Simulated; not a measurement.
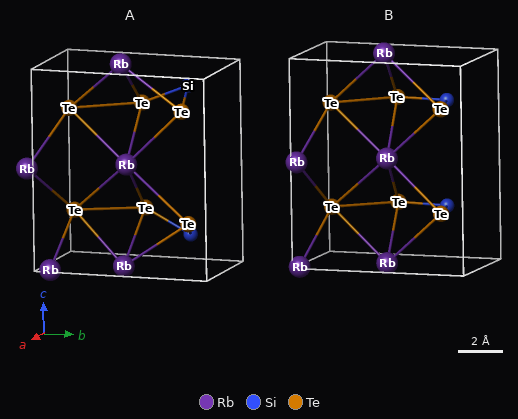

Two geometries of solid Rb$_{2}$SiTe$_{3}$ (built on the Y2Cu3Si-25 type type), drawn at one scale. One is the start of a relaxation, the other its converged end. Style: ball-and-stick. Shown: the cell of the calculation, reduced to other axes, slightly off an axis. Lengths and directions refer to the drawn axes.

Method: DFT, PBEsol, plane waves, PAW. Set-up: plane-wave cutoff 420 eV; k-point mesh 4 × 2 × 2; occupations fermi dirac; smearing width 0.05 eV; no spin polarisation; cell and atoms relaxed; force threshold 0.01 eV/Å; at most 120 steps.

Which of the two is the end point?

Structure A is the relaxed one. Case: shaken. The largest move relative to the cell is that of a Si atom, 1.20 Å roughly along −c. Largest moves by element: Si 1.20 Å, Rb 0.55 Å, Te 0.48 Å. Cell: a 5.267 → 5.290 Å (+0.4 %), b 8.584 → 8.672 Å (+1.0 %), c 9.956 → 9.541 Å (−4.2 %), α 88.8° → 90.0°, β 87.4° → 90.2°, γ 87.3° → 86.1°. Volume −2.8 %. Among the contacts that change: Si–Si 4.949 → 2.499 Å, Rb–Te 4.186 → 4.976 Å, Rb–Rb 4.137 → 3.522 Å, Rb–Te 4.341 → 4.899 Å. New bonds form: Si–Si (4.95 → 2.50 Å). Among the angles between lasting bonds that change: Rb–Te–Si 132.9° → 156.1°, Rb–Te–Si 143.2° → 122.1°, Rb–Te–Rb 150.4° → 130.7°. The space group stays P1 (No. 1). After 24 accepted moves (28 points after the start) the energy has fallen by 49.2 meV per atom. The largest force component goes from 0.19 to 0.0086 eV/Å. Pressure: −0.03 GPa at the start and 0.00 GPa at the end. The line search rejected the trial steps at points 10, 21, 26 of the run. The SCF was repeated once at an unchanged geometry on a basis and grid sized afresh for the cell, which shifted the energy by 0.1 meV per atom at most.

The PBEsol relaxation behind this (12 atoms in its input) took 3.3 min on one NVIDIA H100 GPU, with 2 threads of AMD EPYC 7R13 (Zen 3). The host was shared, so the time is rough. The program was a development build.
